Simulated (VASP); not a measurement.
MgO: workfunction calculation (part 1 of 2)

- system: MgO (slab, 8 atoms in the cell)
- method: Kohn-Sham DFT of a periodic cell, PBEsol, VASP PAW PBE potentials, recommended (VASP 6.6.1)

The run did not end well.

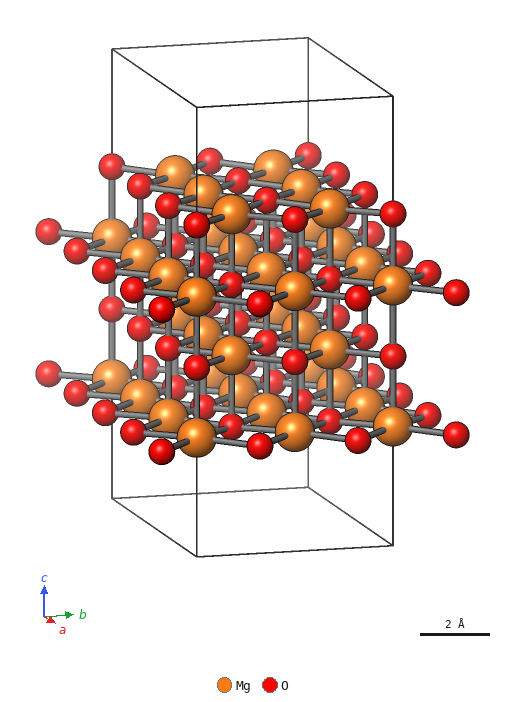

**Figure 1.** The structure (ball-and-stick view of the 3 × 2 repeat of the cell, with the vacuum cut short, seen slightly off an axis; bonded neighbours outside the cell are drawn too).

**INCAR**
```
ALGO     = Normal         # electronic algorithm
DIPOL    = 0.5 0.5 0.500
EDIFF    = 1E-7           # SCF threshold, eV
ENCUT    = 520            # plane-wave cutoff, eV
GGA      = PS             # functional
IDIPOL   = 3            
ISIF     = 2              # what is computed and relaxed
ISMEAR   = 0              # smearing method
KPAR     = 2            
LASPH    = T              # aspherical terms in the spheres
LCHARG   = T              # write CHGCAR
LDIPOL   = T            
LELF     = T              # ELF
LREAL    = F              # projectors in reciprocal space
LVACPOTAV= T            
LVHAR    = T            
LWAVE    = F              # write WAVECAR
NELM     = 80             # most SCF steps
PREC     = Accurate       # precision mode
SIGMA    = 0.05           # smearing width, eV
```

**KPOINTS**
```
k-points
0
Gamma
  11 11 1
```

**POSCAR**
```
MgO                                     
1.0
    2.9754204700      0.0000000000      0.0000000000
    0.0000000000      2.9754204700      0.0000000000
    0.0000000000      0.0000000000     27.0999217200
  Mg              O             
     4     4
Direct
     1.0000000000000000    1.0000000000000000    0.3843734449191800
     0.5000000000000000    0.5000000000000000    0.4610201476799344
     1.0000000000000000    1.0000000000000000    0.5389798523200656
     0.5000000000000000    0.5000000000000000    0.6156265550808201
     0.5000000000000000    0.5000000000000000    0.3825975114130106
     0.0000000000000000    1.0000000000000000    0.4613629479500173
     0.5000000000000000    0.5000000000000000    0.5386370520499828
     1.0000000000000000    0.0000000000000000    0.6174024885869894
```

Machine: 2 threads of Intel Xeon (Sapphire Rapids), 64 GiB of memory available, shared host.

Run as:
```bash
cat potpaw_PBE.64/Mg/POTCAR potpaw_PBE.64/O/POTCAR > POTCAR
mpirun -np 2 vasp_std > vasp.out
```

**OSZICAR**
```
N       E                     dE             d eps       ncg     rms          rms(c)
DAV:   1     0.304016037648E+03    0.30402E+03   -0.12861E+04   882   0.120E+03
DAV:   2    -0.386627385588E+01   -0.30788E+03   -0.29496E+03  1390   0.284E+02
DAV:   3    -0.545664122828E+02   -0.50700E+02   -0.50388E+02  1072   0.130E+02
DAV:   4    -0.558801016730E+02   -0.13137E+01   -0.13113E+01  1077   0.258E+01
DAV:   5    -0.559058686958E+02   -0.25767E-01   -0.25762E-01  1096   0.325E+00    0.140E+01
DAV:   6    -0.494050040617E+02    0.65009E+01   -0.30233E+01  1057   0.331E+01    0.483E+00
DAV:   7    -0.491967494754E+02    0.20825E+00   -0.83595E-01  1087   0.556E+00    0.305E+00
DAV:   8    -0.489465196268E+02    0.25023E+00   -0.38066E-01  1032   0.579E+00    0.580E-01
DAV:   9    -0.489231340548E+02    0.23386E-01   -0.13300E-01  1092   0.221E+00    0.416E-01
DAV:  10    -0.489165267550E+02    0.66073E-02   -0.16713E-02  1082   0.796E-01    0.176E-01
DAV:  11    -0.489146579618E+02    0.18688E-02   -0.56314E-03  1135   0.678E-01    0.938E-02
DAV:  12    -0.489142981191E+02    0.35984E-03   -0.20737E-03  1091   0.347E-01    0.630E-02
DAV:  13    -0.489162768509E+02   -0.19787E-02   -0.14774E-03  1048   0.231E-01    0.349E-02
DAV:  14    -0.489167490418E+02   -0.47219E-03   -0.21544E-04  1034   0.932E-02    0.229E-02
DAV:  15    -0.489175501578E+02   -0.80112E-03   -0.29059E-04   952   0.110E-01    0.244E-02
DAV:  16    -0.489178633380E+02   -0.31318E-03   -0.12009E-04  1209   0.993E-02    0.657E-03
DAV:  17    -0.489181141987E+02   -0.25086E-03   -0.30266E-05   955   0.331E-02    0.109E-02
DAV:  18    -0.489182864213E+02   -0.17222E-03   -0.37995E-05  1025   0.390E-02    0.343E-03
DAV:  19    -0.489183268892E+02   -0.40468E-04   -0.30194E-06  1054   0.114E-02    0.187E-03
DAV:  20    -0.489183580675E+02   -0.31178E-04   -0.26669E-06   983   0.698E-03    0.527E-04
DAV:  21    -0.489183624780E+02   -0.44105E-05   -0.20253E-07   879   0.235E-03    0.378E-04
DAV:  22    -0.489183678142E+02   -0.53362E-05   -0.39603E-07   874   0.246E-03    0.138E-04
DAV:  23    -0.489183688573E+02   -0.10432E-05   -0.47887E-08   686   0.127E-03    0.386E-04
DAV:  24    -0.489183700416E+02   -0.11842E-05   -0.33923E-08   606   0.161E-03    0.141E-04
DAV:  25    -0.489183702014E+02   -0.15982E-06   -0.13077E-08   651   0.777E-04    0.215E-04
DAV:  26    -0.489183703494E+02   -0.14802E-06   -0.30257E-09   666   0.432E-04    0.106E-04
DAV:  27    -0.489183703642E+02   -0.14773E-07   -0.30947E-09   661   0.468E-04
   1 F= -.48918370E+02 E0= -.48918370E+02  d E =-.247684E-12
```

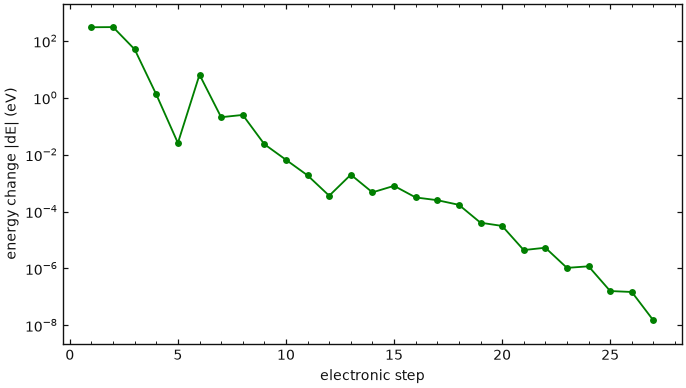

**Figure 2.** Convergence of the self-consistent field: energy change |dE| against the electronic step. It takes 27 electronic steps. The density is held fixed in the first few steps, and dE rises again when its update begins.

**Parts of OUTCAR**
```
EDIFF = 1E-7
   ENCUT = 520
   GGA = PS
   ISIF = 2
   ISMEAR = 0
   LASPH = T
   LREAL = F
   NELM = 80
   PREC = Accurate

 ion  position               nearest neighbor table
   1  0.000  0.000  0.384-   6 2.09   5 2.10   5 2.10   5 2.10   5 2.10   2 2.96   2 2.96   2 2.96
                             2 2.96
   2  0.500  0.500  0.461-   7 2.10   6 2.10   6 2.10   6 2.10   6 2.10   5 2.13   1 2.96   1 2.96
                             1 2.96   1 2.96   3 2.98   3 2.98   3 2.98   3 2.98
   3  0.000  0.000  0.539-   6 2.10   7 2.10   7 2.10   7 2.10   7 2.10   8 2.13   4 2.96   4 2.96
                             4 2.96   4 2.96   2 2.98   2 2.98   2 2.98   2 2.98
   4  0.500  0.500  0.616-   7 2.09   8 2.10   8 2.10   8 2.10   8 2.10   3 2.96   3 2.96   3 2.96
                             3 2.96
   5  0.500  0.500  0.383-   1 2.10   1 2.10   1 2.10   1 2.10   2 2.13
   6  0.000  0.000  0.461-   1 2.09   3 2.10   2 2.10   2 2.10   2 2.10   2 2.10
   7  0.500  0.500  0.539-   4 2.09   2 2.10   3 2.10   3 2.10   3 2.10   3 2.10
   8  0.000  0.000  0.617-   4 2.10   4 2.10   4 2.10   4 2.10   3 2.13

  LATTYP: Found a simple tetragonal cell.
 ALAT       =     2.9754204700
 C/A-ratio  =     9.1079301205

  Lattice vectors:

 A1 = (   2.9754204700,   0.0000000000,   0.0000000000)
 A2 = (   0.0000000000,   2.9754204700,   0.0000000000)
 A3 = (   0.0000000000,   0.0000000000,  27.0999217200)

Analysis of symmetry for initial positions (statically):
=====================================================================
 Subroutine PRICEL returns:
 Original cell was already a primitive cell.

 Routine SETGRP: Setting up the symmetry group for a
 simple tetragonal supercell.

 Subroutine GETGRP returns: Found 16 space group operations
 (whereof  8 operations were pure point group operations)
 out of a pool of 16 trial point group operations.

The static configuration has the point symmetry C_4v.
 The point group associated with its full space group is D_4h.

Analysis of symmetry for dynamics (positions and initial velocities):
=====================================================================
 Subroutine PRICEL returns:
 Original cell was already a primitive cell.

 Routine SETGRP: Setting up the symmetry group for a
 simple tetragonal supercell.

 Subroutine GETGRP returns: Found 16 space group operations
 (whereof  8 operations were pure point group operations)
 out of a pool of 16 trial point group operations.

The dynamic configuration has the point symmetry C_4v.
 The point group associated with its full space group is D_4h.

 Subroutine INISYM returns: Found 16 space group operations
 (whereof  8 operations are pure point group operations),
 and found     1 'primitive' translations

----------------------------------------------------------------------------------------

                                     Primitive cell

  volume of cell :     239.9190

  direct lattice vectors                    reciprocal lattice vectors
     2.975420470  0.000000000  0.000000000     0.336086953  0.000000000  0.000000000
     0.000000000  2.975420470  0.000000000     0.000000000  0.336086953  0.000000000
     0.000000000  0.000000000 27.099921720     0.000000000  0.000000000  0.036900476

  length of vectors
     2.975420470  2.975420470 27.099921720     0.336086953  0.336086953  0.036900476

  position of ions in fractional coordinates (direct lattice)
     0.000000000  0.000000000  0.384373445
     0.500000000  0.500000000  0.461020148
     0.000000000  0.000000000  0.538979852
     0.500000000  0.500000000  0.615626555
     0.500000000  0.500000000  0.382597511
     0.000000000  0.000000000  0.461362948
     0.500000000  0.500000000  0.538637052
     0.000000000  0.000000000  0.617402489

  ion indices of the primitive-cell ions
   primitive index   ion index
                 1           1
                 2           2
                 3           3
                 4           4
                 5           5
                 6           6
                 7           7
                 8           8

----------------------------------------------------------------------------------------

 KPOINTS: k-points

Automatic generation of k-mesh.
 Grid dimensions read from file:
 generate k-points for:   11   11    1

 Generating k-lattice:

  Cartesian coordinates                     Fractional coordinates (reciprocal lattice)
     0.030553359  0.000000000  0.000000000     0.090909091  0.000000000  0.000000000
     0.000000000  0.030553359  0.000000000     0.000000000  0.090909091  0.000000000
     0.000000000  0.000000000  0.036900476     0.000000000  0.000000000  1.000000000

  Length of vectors
     0.030553359  0.030553359  0.036900476

  Shift w.r.t. Gamma in fractional coordinates (k-lattice)
     0.000000000  0.000000000  0.000000000

 Subroutine IBZKPT returns following result:
 ===========================================

 Found     21 irreducible k-points:

 Following reciprocal coordinates:
            Coordinates               Weight
  0.000000  0.000000  0.000000      1.000000
  0.090909  0.000000  0.000000      4.000000
  0.181818  0.000000  0.000000      4.000000
  0.272727  0.000000  0.000000      4.000000
  0.363636  0.000000  0.000000      4.000000
  0.454545  0.000000  0.000000      4.000000
  0.090909  0.090909  0.000000      4.000000
  0.181818  0.090909  0.000000      8.000000
  0.272727  0.090909  0.000000      8.000000
  0.363636  0.090909  0.000000      8.000000
  0.454545  0.090909  0.000000      8.000000
  0.181818  0.181818  0.000000      4.000000
  0.272727  0.181818  0.000000      8.000000
  0.363636  0.181818  0.000000      8.000000
  0.454545  0.181818  0.000000      8.000000
  0.272727  0.272727  0.000000      4.000000
  0.363636  0.272727  0.000000      8.000000
  0.454545  0.272727  0.000000      8.000000
  0.363636  0.363636  0.000000      4.000000
  0.454545  0.363636  0.000000      8.000000
  0.454545  0.454545  0.000000      4.000000
```

Timing: the VASP run behind this lasted 71 s of wall time on 2 MPI ranks of Intel Xeon Platinum 8488C (Sapphire Rapids). The machine was shared with other jobs, which can slow a run.
